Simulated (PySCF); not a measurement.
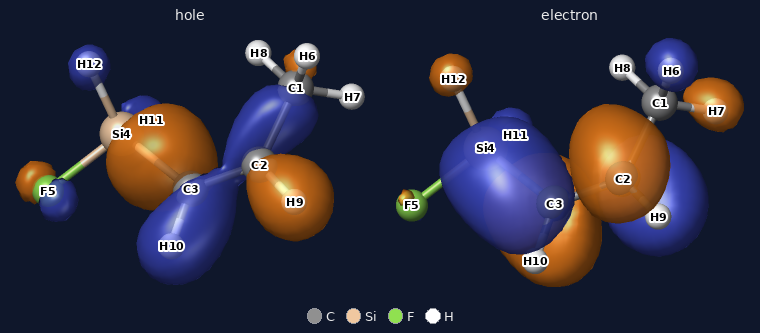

Figure. C3H7FSi, SMILES `C/C=C\[SiH2]F`. Leading natural transition orbital pair of S₁ (TDA singlet states); the surfaces enclose about 78 % of each orbital's density.

Method: LC-wPBE/cc-pVDZ; geometry: GFN2-xTB; program: PySCF. No frequency check shows the geometry to be a minimum. Without diffuse functions Rydberg states are missing, so the states' numbers hold for this basis only.

Geometry (Å), atoms numbered from 1:

```
C1       2.3788    0.6019    0.0006
C2       1.6716   -0.7091    0.0003
C3       0.3543   -0.8744   -0.0001
Si4     -0.9456    0.4762   -0.0006
F5      -2.3627   -0.2956    0.0003
H6       3.0212    0.6781    0.8748
H7       3.0189    0.6802   -0.8815
H8       1.6755    1.4301    0.0031
H9       2.3291   -1.5725    0.0002
H10     -0.0255   -1.8899   -0.0010
H11     -0.9735    1.2802   -1.2148
H12     -0.9703    1.2773    1.2201
```

Q: Give its energy and the atoms that hole and electron lie on.

A: 7.17 eV (173 nm), f = 0.005; the leading pair carries 98 %; hole on C3 (30 %), Si4 (19 %) and C2 (14 %), electron on C2 (35 %), C3 (30 %) and Si4 (13 %); their centroids lie 0.4 Å apart. In canonical orbitals it is mainly HOMO−1 → LUMO (94 %). The HOMO–LUMO gap is 12.47 eV.

Timing: the PySCF run behind this (12 atoms in its input) took 4.3 min (wall time) on one thread of Arm Neoverse V2. The host was shared, so the time is rough.
